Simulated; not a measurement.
**Is Ti-Ag-Ti stack of (100) layers a stable metal?**

The plan: relax Ti-Ag-Ti stack of (100) layers, check its phonons, and, if the lattice is stable, compute its Eliashberg function and ρ(T).

Program: an electronic-structure code. Level of theory: DFT PBEsol, scalar-relativistic, plane waves, PAW; PAW set soft_1. Results are calculated unless marked as measured.

### Step 1. The starting structure

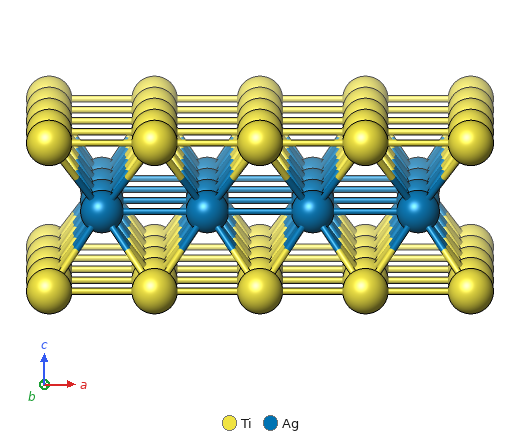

The cell as given, nearly edge on (titanium yellow, silver blue). 4×4×1 cells are drawn. Some periodic images of atoms are drawn too.

The cell holds 3 atoms: 2 Ti and 1 Ag. Cell: a = 2.892 Å, b = 2.892 Å, c = 15.090 Å, α = 90.0°, β = 90.0°, γ = 90.0°. Vacuum lies along c.

### Step 2. Relaxing cell and atoms

The structure is brought to rest under this functional.

File input.yaml:

```yaml
crystal:
  lattice:
    - [2.89207, 0.0, 0.0]
    - [0.0, 2.89207, 0.0]
    - [0.0, 0.0, 15.09]
  atoms:
    - { symbol: Ti, position: [0.0, 0.0, 0.36447979] }
    - { symbol: Ag, position: [0.5, 0.5, 0.5] }
    - { symbol: Ti, position: [0.0, 0.0, 0.63552021] }
  periodic: [true, true, false]
kpoints:
  mp_grid: { grid: [10, 10, 1] }
hamiltonian:
  xc: pbesol
  pseudopotentials: { kind: paw, paw: { folder: soft_1 }, xc_functional: pbe }
scf:
  occupations: { method: gaussian, width: 0.1 }
output:
  forces: true
  stress: true
  eigenvalues: true
relax:
  adjacent_minimum: "off"
  f_tol: 0.005
  max_steps: 80
  cell: { stress_2d_tol: 0.02 }
```

Launch:

```sh
> dft run input.yaml --threads 4 --pin off --max-ram 12288MiB --backend cpu --events-out ev --progress --plain --runs-dir out
```

Numbers of over 12 decimals in the logs are rounded to 6 here.

What it wrote:

```text
Warning: crystal.periodic: the lattice vector that does not repeat stood 0.000° off the slab's normal, 15.090 Å along it as the deck builds it. The run solves the slab on a vector along the normal, 31.980 Å long, with every atom where it was (on the deck's vector they left 11.00 Å outside them, and the widest stretch free of ions among them is 2.04 Å). A fractional position that the run reports is one of the run's ce [...]
crystal.periodic: the lattice vector that does not repeat stood 0.000° off the slab's normal, 15.090 Å along it as the deck builds it. The run solves the slab on a vector along the normal, 31.980 Å long, with every atom where it was (on the deck's vector they left 11.00 Å outside them, and the widest stretch free of ions among them is 2.04 Å). A fractional position that the run reports is one of the run's cell, which [...]
Engine: dft, aarch64-unknown-linux-gnu
Pseudopotentials: kind: paw
Pseudopotential: Ti, paw, valence charge 12, recommended cutoff 420 eV (normal), soft_1/Ti.paw
Pseudopotential: Ag, paw, valence charge 19, recommended cutoff 420 eV (normal), soft_1/Ag.paw
Functional definition: PBEsol
  exchange = pbesol_x
  correlation = pbesol_c
Crystal: 3 atoms, lattice volume = 267.483 Å³
Basis set: ecut = 420 eV, 5191 PW (Γ), exchange–correlation on 40×40×432 points (8 copies of the dense FFT grid, shifted against one another)
Bands: 26, of which v1, the nominal top of the filled ones, is band 22 counted from 1 (21 counted from 0)
Symmetry: 16 space group operations
Space group: P4/mmm (ITA 123), of the structure as read, at distance tolerance 6.4e-5 Å
k-points: 21 of 100
Non-local potential: Ti, projectors of the file, l = 0: 3, l = 1: 2, l = 2: 3, l = 3: 1
Non-local potential: Ag, projectors of the file, l = 0: 3, l = 1: 2, l = 2: 2, l = 3: 1
PAW form: soft (Blöchl's): semilocal exchange-correlation on the pseudo side does not see the compensation charge
PAW frozen core: Ti, regenerated for the run's functional, and the local potential with it (the file was generated under x = pbe(κ = 0.804, μ = 0.219515), c = pbe(β = 0.066725))
PAW frozen core: Ag, regenerated for the run's functional, and the local potential with it (the file was generated under x = pbe(κ = 0.804, μ = 0.219515), c = pbe(β = 0.066725))
PAW one-centre angular grid: Ti, 590 points (default); XC on 64 Gauss nodes
PAW one-centre angular grid: Ag, 590 points (default); XC on 64 Gauss nodes
Initial density: superposition of atomic densities (neutral atoms: chi_scale 0, normalization atom)
Initial wavefunctions: pseudopotential atomic-orbital guess
Functional: x = pbesol(κ = 0.804, μ = 0.123457), c = pbesol(β = 0.046)
SCF iter   1: F=—  HF=-12469.570544 eV  |F-HF|=—  |Δ(HF+E_count)|=         —  Δρ=5.13e-2  dr2=1.06e1  ethr=3.10e-3  ⟨swp⟩=11.6  Hψ=3715  notcnv=0
preconditioner: auto → LDOS  [metal: Δε(μ)=0.018 eV  Ē_g=3.595 eV  σ=0.100 eV  W_gap=0.10  n_scr=20 (ndim 8)  ℏωp=9.9 eV  f_vac=0.719  D(μ)=7.18/eV (n_scr^D=34)  β→1.0]
SCF iter   2: F=—  HF=-12467.939232 eV  |F-HF|=—  |Δ(HF+E_count)|=    1.63e0  Δρ=3.35e-2  dr2=4.79e0  ethr=3.10e-3  ⟨swp⟩=4.1  Hψ=1598  notcnv=0  defer=3
SCF iter   3: F=—  HF=-12467.304480 eV  |F-HF|=—  |Δ(HF+E_count)|=   6.35e-1  Δρ=6.51e-3  dr2=3.57e-1  ethr=3.10e-3  ⟨swp⟩=3.7  Hψ=1557  notcnv=0  defer=1
SCF iter   4: F=—  HF=-12467.290982 eV  |F-HF|=—  |Δ(HF+E_count)|=   1.35e-2  Δρ=4.93e-3  dr2=8.07e-2  ethr=8.30e-4  ⟨swp⟩=3.0  Hψ=1066  notcnv=0  defer=1
SCF iter   5: F=—  HF=-12467.281763 eV  |F-HF|=—  |Δ(HF+E_count)|=   9.22e-3  Δρ=1.70e-3  dr2=1.07e-2  ethr=1.88e-4  ⟨swp⟩=3.0  Hψ=1181  notcnv=0  defer=3
SCF iter   6: F=—  HF=-12467.281381 eV  |F-HF|=—  |Δ(HF+E_count)|=   3.82e-4  Δρ=5.67e-4  dr2=1.16e-3  ethr=2.49e-5  ⟨swp⟩=3.0  Hψ=980  notcnv=0  defer=3
SCF iter   7: F=—  HF=-12467.282020 eV  |F-HF|=—  |Δ(HF+E_count)|=   6.39e-4  Δρ=2.20e-4  dr2=2.57e-4  ethr=2.70e-6  ⟨swp⟩=3.4  Hψ=1118  notcnv=0  defer=3
SCF iter   8: F=—  HF=-12467.282102 eV  |F-HF|=—  |Δ(HF+E_count)|=   8.19e-5  Δρ=9.75e-5  dr2=4.67e-5  ethr=5.98e-7  ⟨swp⟩=3.0  Hψ=983  notcnv=0  defer=3
SCF iter   9: F=—  HF=-12467.282149 eV  |F-HF|=—  |Δ(HF+E_count)|=   4.70e-5  Δρ=4.05e-5  dr2=4.42e-6  ethr=1.09e-7  ⟨swp⟩=2.7  Hψ=921  notcnv=0  defer=3
SCF iter  10: F=—  HF=-12467.282155 eV  |F-HF|=—  |Δ(HF+E_count)|=   5.78e-6  Δρ=1.10e-5  dr2=3.19e-7  ethr=1.03e-8  ⟨swp⟩=3.1  Hψ=915  notcnv=0  defer=3
SCF iter  11: F=-12467.282155 eV  HF=-12467.282155 eV  |F-HF|=3.45e-8  |Δ(HF+E_count)|=   2.55e-7  Δρ=4.00e-6  dr2=3.05e-8  ethr=2.33e-10  ⟨swp⟩=12.5  Hψ=3121  notcnv=0
SCF 1 converged in 11 iterations: F = -12467.282155 eV  dr2 = 3.05e-8
  greatest PAW one-centre occupation: 1.002 electrons in one spin orbital (limit 2), on the Ag atom at site 1 (counted from 0), in its partial waves of l = 0
relax step   1: F+E_penalty+E_count = -12467.28215479 eV  Δ(F+E_penalty+E_count) = +0.000e0 eV  max|allowed force component| = 3.328e-1 eV/Å  Δτ_max = 0.0000 Å  P = -9.530 N/m  Ω = 267.483 Å³  fix = [c, alpha, beta]  reactions: c -0.000 N/m  (11 SCF iters, dr2 threshold 1.00e-7 eV, accepted)
Crystal: 3 atoms, lattice volume = 242.042 Å³
Basis set: ecut = 420 eV, 4831 PW (Γ), exchange–correlation on 40×40×432 points (8 copies of the dense FFT grid, shifted against one another)
Initial density: handed on by an earlier stage of this run
Initial wavefunctions: those handed on with the density
iter 1 solved again at ethr=8.97e-4 eV; its pass at ethr=3.10e-3 eV (dr2=3.86e-1 eV) is discarded
SCF iter   1: F=—  HF=-12467.646501 eV  |F-HF|=—  |Δ(HF+E_count)|=         —  Δρ=9.73e-3  dr2=3.89e-1  ethr=8.97e-4  ⟨swp⟩=1.7  Hψ=4121  notcnv=0
preconditioner: auto → LDOS  [metal: Δε(μ)=0.030 eV  Ē_g=4.503 eV  σ=0.100 eV  W_gap=0.17  n_scr=20 (ndim 8)  ℏωp=10.4 eV  f_vac=0.732  D(μ)=6.63/eV (n_scr^D=22)  β→1.0]
SCF iter   2: F=—  HF=-12467.633920 eV  |F-HF|=—  |Δ(HF+E_count)|=   1.26e-2  Δρ=1.16e-2  dr2=2.78e-1  ethr=8.97e-4  ⟨swp⟩=3.0  Hψ=1231  notcnv=0
SCF iter   3: F=—  HF=-12467.570375 eV  |F-HF|=—  |Δ(HF+E_count)|=   6.35e-2  Δρ=1.59e-3  dr2=4.52e-3  ethr=6.45e-4  ⟨swp⟩=3.1  Hψ=1214  notcnv=0  defer=5
SCF iter   4: F=—  HF=-12467.572587 eV  |F-HF|=—  |Δ(HF+E_count)|=   2.21e-3  Δρ=6.32e-4  dr2=1.45e-3  ethr=1.05e-5  ⟨swp⟩=3.7  Hψ=1229  notcnv=0  defer=5
SCF iter   5: F=—  HF=-12467.572962 eV  |F-HF|=—  |Δ(HF+E_count)|=   3.75e-4  Δρ=1.92e-4  dr2=1.10e-4  ethr=3.36e-6  ⟨swp⟩=3.0  Hψ=821  notcnv=0  defer=5
SCF iter   6: F=—  HF=-12467.573068 eV  |F-HF|=—  |Δ(HF+E_count)|=   1.07e-4  Δρ=7.93e-5  dr2=2.36e-5  ethr=2.57e-7  ⟨swp⟩=3.4  Hψ=1039  notcnv=0  defer=5
[...]
SCF iter   6: F=—  HF=-12467.694410 eV  |F-HF|=—  |Δ(HF+E_count)|=   1.29e-5  Δρ=1.25e-4  dr2=1.33e-4  ethr=2.20e-6  ⟨swp⟩=2.7  Hψ=823  notcnv=0  defer=5
SCF iter   7: F=—  HF=-12467.694408 eV  |F-HF|=—  |Δ(HF+E_count)|=   1.68e-6  Δρ=7.59e-5  dr2=2.73e-5  ethr=3.08e-7  ⟨swp⟩=3.5  Hψ=1061  notcnv=0  defer=5
SCF iter   8: F=—  HF=-12467.694413 eV  |F-HF|=—  |Δ(HF+E_count)|=   4.53e-6  Δρ=2.84e-5  dr2=2.10e-6  ethr=6.35e-8  ⟨swp⟩=3.5  Hψ=1113  notcnv=0  defer=5
iter 9 did not close the SCF: its close was put off until two iterations running show no level that it waits for move by more than its bar (scf_convergence_deferred on its scf_iter line)
SCF iter   9: F=-12467.694416 eV  HF=-12467.694415 eV  |F-HF|=7.92e-7  |Δ(HF+E_count)|=   2.04e-6  Δρ=1.03e-5  dr2=1.72e-7  ethr=6.98e-10  ⟨swp⟩=10.6  Hψ=3666  notcnv=0
iter 10 did not close the SCF: its close was put off until two iterations running show no level that it waits for move by more than its bar (scf_convergence_deferred on its scf_iter line)
SCF iter  10: F=-12467.694416 eV  HF=-12467.694416 eV  |F-HF|=2.55e-8  |Δ(HF+E_count)|=   8.01e-7  Δρ=3.38e-6  dr2=2.05e-8  ethr=4.00e-10  ⟨swp⟩=4.0  Hψ=2433  notcnv=0
SCF iter  11: F=-12467.694416 eV  HF=-12467.694416 eV  |F-HF|=5.12e-9  |Δ(HF+E_count)|=   3.14e-8  Δρ=5.23e-7  dr2=9.62e-10  ethr=4.77e-11  ⟨swp⟩=3.9  Hψ=2265  notcnv=0
SCF 3 converged in 11 iterations: F = -12467.694416 eV  dr2 = 9.62e-10
relax step   3: F+E_penalty+E_count = -12467.69441585 eV  Δ(F+E_penalty+E_count) = -1.213e-1 eV  max|allowed force component| = 1.527e-1 eV/Å  Δτ_max = 0.1528 Å  P = +1.872 N/m  Ω = 224.838 Å³  energy of the carried Pulay correction = +1.923e-3 eV  fix = [c, alpha, beta]  reactions: c +0.000 N/m  (11 SCF iters, dr2 threshold 3.00e-7 eV, accepted)
[...]
relax step   4: F+E_penalty+E_count = -12467.70173656 eV  Δ(F+E_penalty+E_count) = -7.321e-3 eV  max|allowed force component| = 1.206e-2 eV/Å  Δτ_max = 0.0161 Å  P = -0.503 N/m  Ω = 228.938 Å³  energy of the carried Pulay correction = +1.723e-3 eV  fix = [c, alpha, beta]  reactions: c -0.000 N/m  (7 SCF iters, dr2 threshold 3.00e-7 eV, accepted)
[...]
relax step   5: F+E_penalty+E_count = -12467.70234264 eV  Δ(F+E_penalty+E_count) = -6.061e-4 eV  max|allowed force component| = 1.543e-3 eV/Å  Δτ_max = 0.0029 Å  P = -0.011 N/m  Ω = 227.772 Å³  energy of the carried Pulay correction = +1.780e-3 eV  fix = [c, alpha, beta]  reactions: c -0.000 N/m  (6 SCF iters, dr2 threshold 3.00e-7 eV, accepted)
Basis set: ecut = 420 eV, 4455 PW (Γ), exchange–correlation on 36×36×432 points (8 copies of the dense FFT grid, shifted against one another)
Initial wavefunctions: pseudopotential atomic-orbital guess (no wavefunctions were taken with the density)
iter 1 solved again at ethr=9.34e-7 eV; its pass at ethr=3.10e-3 eV (dr2=4.01e-4 eV) is discarded
SCF iter   1: F=—  HF=-12467.699645 eV  |F-HF|=—  |Δ(HF+E_count)|=         —  Δρ=9.91e-5  dr2=3.66e-6  ethr=9.34e-7  ⟨swp⟩=4.9  Hψ=5754  notcnv=0
preconditioner: auto → LDOS  [metal: Δε(μ)=0.046 eV  Ē_g=4.664 eV  σ=0.100 eV  W_gap=0.25  n_scr=20 (ndim 8)  ℏωp=10.7 eV  f_vac=0.723  D(μ)=5.40/eV (n_scr^D=20)  β→1.0]
SCF iter   2: F=—  HF=-12467.699805 eV  |F-HF|=—  |Δ(HF+E_count)|=   1.60e-4  Δρ=5.84e-5  dr2=6.02e-6  ethr=8.51e-9  ⟨swp⟩=4.0  Hψ=1384  notcnv=0
SCF iter   3: F=—  HF=-12467.699803 eV  |F-HF|=—  |Δ(HF+E_count)|=   1.44e-6  Δρ=3.01e-5  dr2=1.98e-6  ethr=8.51e-9  ⟨swp⟩=2.9  Hψ=1201  notcnv=0
SCF iter   4: F=—  HF=-12467.699803 eV  |F-HF|=—  |Δ(HF+E_count)|=   1.77e-7  Δρ=1.03e-5  dr2=2.33e-7  ethr=4.60e-9  ⟨swp⟩=3.0  Hψ=882  notcnv=0
SCF iter   5: F=—  HF=-12467.699803 eV  |F-HF|=—  |Δ(HF+E_count)|=   7.64e-9  Δρ=2.78e-6  dr2=1.84e-8  ethr=5.41e-10  ⟨swp⟩=3.2  Hψ=1204  notcnv=0
SCF iter   6: F=—  HF=-12467.699803 eV  |F-HF|=—  |Δ(HF+E_count)|=   7.06e-9  Δρ=3.64e-7  dr2=7.07e-10  ethr=4.29e-11  ⟨swp⟩=3.6  Hψ=1160  notcnv=0
SCF iter   7: F=—  HF=-12467.699803 eV  |F-HF|=—  |Δ(HF+E_count)|=   2.11e-9  Δρ=1.96e-7  dr2=1.56e-10  ethr=1.64e-12  ⟨swp⟩=3.2  Hψ=1100  notcnv=0
SCF iter   8: F=—  HF=-12467.699803 eV  |F-HF|=—  |Δ(HF+E_count)|=  3.40e-10  Δρ=5.67e-8  dr2=1.41e-11  ethr=1.00e-12  ⟨swp⟩=2.2  Hψ=732  notcnv=0
SCF iter   9: F=-12467.699803 eV  HF=-12467.699803 eV  |F-HF|=3.64e-12  |Δ(HF+E_count)|=  2.64e-10  Δρ=2.78e-8  dr2=2.28e-12  ethr=1.00e-12  ⟨swp⟩=12.7  Hψ=3731  notcnv=0
SCF 6 converged in 9 iterations: F = -12467.699803 eV  dr2 = 2.28e-12
relax step   6: F+E_penalty+E_count = -12467.69980319 eV  Δ(F+E_penalty+E_count) = +2.539e-3 eV  max|allowed force component| = 8.358e-4 eV/Å  Δτ_max = 0.0000 Å  P = +0.005 N/m  Ω = 227.772 Å³  fix = [c, alpha, beta]  reactions: c +0.000 N/m  stress off target by 4.73e-3 N/m on what of the cell is left free  SCF on the basis re-selected at this cell (its energy is not comparable with the rows above)  (9 SCF iters)
basis re-selected at this cell: Δ(F+E_penalty+E_count) = +2.539e-3 eV, ΔP = +0.016 N/m vs the last step (what re-selecting the basis moved, of the pressure what is left beyond the Pulay correction that the steps carried, after the strain that the cell walked since its last selection, with what the two solves' SCF thresholds leave and, on support functions, any second-order correction that the steps lacked; it is no measure of the basis error at this ecutwfc). The dense FFT grid was sized anew with the basis: this SCF ran on 18×18×216 points, the steps before it on 20×20×216, so part of this shift can come from that change (see relax.cell in the input reference). [rest of the remark cut]
SCF converged after 9 iterations
Free energy (F): -12467.699803 eV
Harris-Foulkes:  -12467.699803 eV  (|F-HF|=3.64e-12)
Internal energy: -12467.672787 eV  (E = F + TS)
E sigma→0 (E₀):  -12467.686295 eV
Entropy (-TS):   -0.027016 eV (-9.005 meV/atom)
Fermi energy:    -4.450420 eV
--- Per-component energies (eV) ---
  E_band       = -1402.057260
  E_kinetic    = 1030.857498
  E_local      = -146695.176652  (includes V_loc(G=0)·N_el)
  E_nonlocal   = 159.284952
  E_hartree    = 72719.335120
  E_xc         = -388.098862
  E_vxc        = -490.285090  (∫ρ·V_xc dr)
  E_paw        = -5921.330243  (= ΣΔE_a)
  E_vpaw       = -845.408054  (= ΣTr[D̂ρ^β])
  E_aug_tail   = 0.000215  (compensation charges beyond the density's cutoff)
  E_ewald      = 66626.853674
  E_core_change = 0.601509  (= ΣΔE_core)
  E_smearing   = -0.027016  (= −TS)
  E_closure    = 0.000000  (closes the sum)
  Σ components = -12467.699803   (vs F -12467.699803, Δ=0.00e0)
--- Forces (eV/Å), atoms counted from 1 ---
  atom   1  Ti     0.00000000     0.00000000     0.00083585
  atom   2  Ag     0.00000000    -0.00000000     0.00000000
  atom   3  Ti    -0.00000000    -0.00000000    -0.00083585
  max |Σ_I F_I| component: 1.63e-27 eV/Å
--- 2D stress c σ (N/m, compression-positive) ---
        0.004732       0.000000      -0.000000
        0.000000       0.004732      -0.000000
       -0.000000      -0.000000       0.000000
  P = ½ c Tr σ = 0.0047 N/m
--- Band table (eV; the first three rows and the last of 21) ---
  k-point 0: bands = [... 18 lower, -8.0644, -6.3158, -5.5509, -5.4611, -4.5967, -4.4828, -3.9776, -2.0172]
  k-point 1: bands = [... 18 lower, -8.1857, -6.2103, -5.3835, -5.3027, -4.4688, -4.4040, -4.0921, -2.0912]
  k-point 2: bands = [... 18 lower, -7.4669, -5.9773, -5.0043, -4.8670, -4.5951, -4.1744, -3.8950, -2.1440]
  k-point 20: bands = [... 18 lower, -5.8479, -4.9190, -4.9190, -3.6767, -3.6767, -2.3903, -2.1346, 0.0628]
--- Relaxed structure (5 steps of the walk, 5 accepted, 1 SCFs on fresh bases) ---
  F+E_penalty+E_count = -12467.69980319 eV   max|allowed force component| = 8.358e-4 eV/Å   (the final SCF, on the basis selected at the relaxed cell)
  cell:  # Å, volume = 227.7718 Å³
    - [2.668767, 0, 0]
    - [0, 2.668767, 0]
    - [0, 0, 31.9799998756]
  atoms:
    - { symbol: Ti, position: [0, 0, 0.168494] }
    - { symbol: Ag, position: [0.500000, 0.500000, 0.235929] }
    - { symbol: Ti, position: [0, 0, 0.303363] }
```

Run time: 19 s. Hardware: 4 threads of Arm Neoverse V1, shared host; peak memory 0.62 GiB; 72 s of CPU time.

Relaxation path:

| step | energy less that of the first step (eV) | largest force component (eV/Å) | volume (Å³) |
| --- | --- | --- | --- |
| 1 | 0.0000 | 0.3328 | 267.48 |
| 2 | -0.2909 | 0.5687 | 242.04 |
| 3 | -0.4123 | 0.1527 | 224.84 |
| 4 | -0.4196 | 0.0121 | 228.94 |
| 5 | -0.4202 | 0.0015 | 227.77 |
| 6* | -0.4176 | 0.0008 | 227.77 |

Relaxation steps marked * repeat the geometry before them on a plane-wave basis chosen anew for their cell, so energy and pressure can jump there.

Forces are held to the 16 operations that the run works with; a distortion that breaks them can't arise in this run.

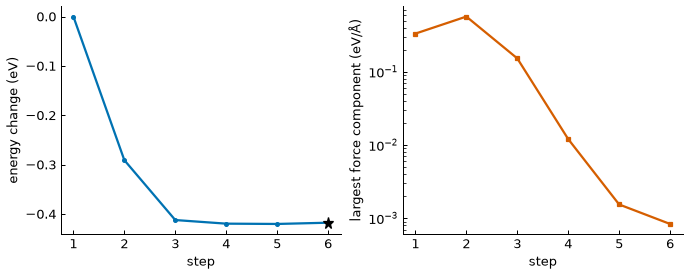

Energy and largest force along the relaxation. Stars mark steps on a basis chosen anew.

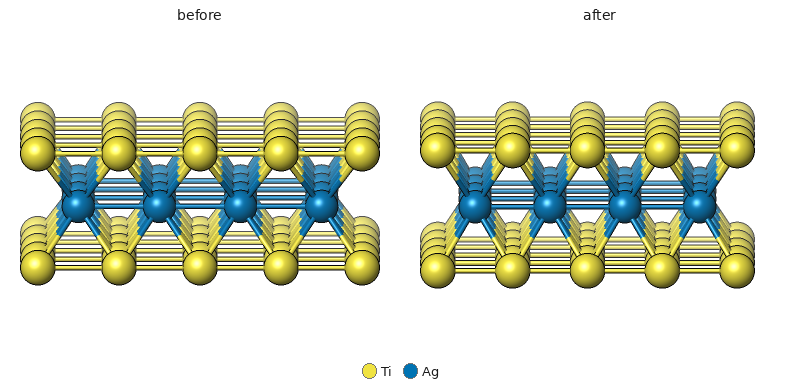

The structure before and after the relaxation, drawn at the same scale.

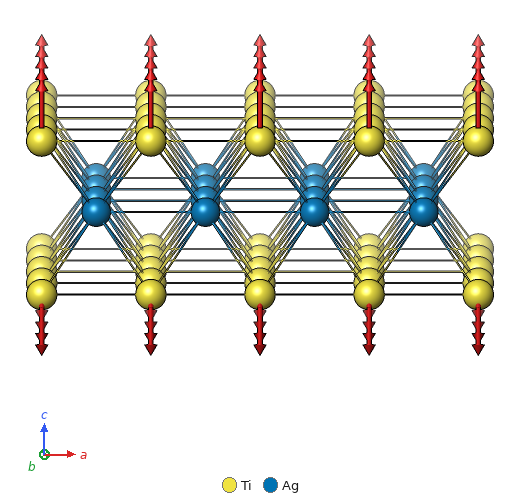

Displacements in the relaxation, exaggerated, measured against the changing cell; the longest in the cell stands for 0.11 Å. 4×4×1 cells are drawn. Some periodic images of atoms are drawn too.

| cell as run | before | after | change |
| --- | --- | --- | --- |
| a (Å) | 2.892 | 2.669 | -7.7 % |
| b (Å) | 2.892 | 2.669 | -7.7 % |

The atoms that moved most (Å, along periodic axes as changes of fractional coordinates times the final cell, across vacuum about the mean position):

| atom | dx | dy | dz | length |
| --- | --- | --- | --- | --- |
| Ti3 | 0.000 | 0.000 | 0.112 | 0.112 |
| Ti1 | 0.000 | 0.000 | -0.112 | 0.112 |

The relaxed structure:

```xyz
3
Lattice="2.6688 0.0000 0.0000 0.0000 2.6688 0.0000 0.0000 0.0000 31.9800" Properties=species:S:1:pos:R:3
Ti    0.0000    0.0000    5.3884
Ag    1.3344    1.3344    7.5450
Ti    0.0000    0.0000    9.7016
```

Numbers from this step:

```yaml
metallic_on_mesh: yes
gap_on_the_k_mesh: 0 eV
```

The relaxation ends with a largest force component of 8.4e-4 eV/Å.

### Step 3. Relaxing tightly for phonons

Residual forces and stress shift phonon frequencies, so the cell is relaxed again, with tight thresholds and the mesh and smearing of this input.

input.yaml, the sections that differ from step 2:

```yaml
crystal:
  lattice:
    - [2.66876733, 0.0, 0.0]
    - [0.0, 2.66876733, 0.0]
    - [0.0, 0.0, 31.9799998756]
  atoms:
    - { symbol: Ti, position: [0.0, 0.0, 0.168494033] }
    - { symbol: Ag, position: [0.5, 0.5, 0.2359287064] }
    - { symbol: Ti, position: [0.0, 0.0, 0.3033633797] }
  periodic: [true, true, false]
kpoints:
  mp_grid: { grid: [12, 12, 1] }
scf:
  occupations: { method: methfessel_paxton, width: 0.2 }
relax:
  adjacent_minimum: "off"
  f_tol: 0.001
  max_steps: 60
  cell: { stress_2d_tol: 0.002 }
# hamiltonian, output: as in step 2
```

What it wrote:

```text
[the first part of the log is left out]
  E_paw        = -5921.405016  (= ΣΔE_a)
  E_vpaw       = -845.526107  (= ΣTr[D̂ρ^β])
  E_aug_tail   = 0.000213  (compensation charges beyond the density's cutoff)
  E_ewald      = 66703.846339
  E_core_change = 0.601509  (= ΣΔE_core)
  E_smearing   = -0.008073  (= −TS)
  E_closure    = -0.000000  (closes the sum)
  Σ components = -12467.681581   (vs F -12467.681581, Δ=0.00e0)
[...]
--- 2D stress c σ (N/m, compression-positive) ---
        0.000334      -0.000000       0.000000
       -0.000000       0.000334       0.000000
        0.000000       0.000000       0.000000
  P = ½ c Tr σ = 0.0003 N/m
--- Band table (eV; the first three rows and the last of 28) ---
[...]
--- Relaxed structure (4 steps of the walk, 4 accepted, 1 SCFs on fresh bases) ---
[...]
cell:  # Å, volume = 227.3699 Å³
    - [2.666412, 0, 0.0]
    - [0, 2.666412, 0.0]
    - [0.0, 0.0, 31.9799998756]
  atoms:
    - { symbol: Ti, position: [0, 0, 0.168336] }
    - { symbol: Ag, position: [0.500000, 0.500000, 0.235929] }
    - { symbol: Ti, position: [0, 0, 0.303521] }
```

Wall time 17 s (4 threads); peak memory 0.62 GiB.

Step by step:

| step | energy less that of the first step (eV) | largest force component (eV/Å) | volume (Å³) |
| --- | --- | --- | --- |
| 1 | 0.0000 | 0.0148 | 227.77 |
| 2 | -0.0001 | 0.0136 | 227.50 |
| 3 | -0.0001 | 0.0006 | 227.33 |
| 4 | -0.0001 | 0.0000 | 227.37 |
| 5 | -0.0001 | 0.0000 | 227.37 |

The log counts 1 steps on a newly chosen plane-wave basis, not all of them marked here; energy and pressure can jump at such steps.

| cell as run | before | after | change |
| --- | --- | --- | --- |
| a (Å) | 2.669 | 2.666 | -0.1 % |
| b (Å) | 2.669 | 2.666 | -0.1 % |

Final coordinates:

```xyz
3
Lattice="2.6664 0.0000 0.0000 0.0000 2.6664 0.0000 0.0000 0.0000 31.9800" Properties=species:S:1:pos:R:3
Ti    0.0000    0.0000    5.3834
Ag    1.3332    1.3332    7.5450
Ti    0.0000    0.0000    9.7066
```

(Continued in part 2 of 3.)

[Logs are printed without paths, hosts, clocks, repeated set-up lines and the standing remarks that a program may print on its own settings, such as how far it seeks lower states.]

[Hosts, paths, dates, database ids (printed as entryN), source tags and the programs' standing remarks are cut or masked in the printed files.]
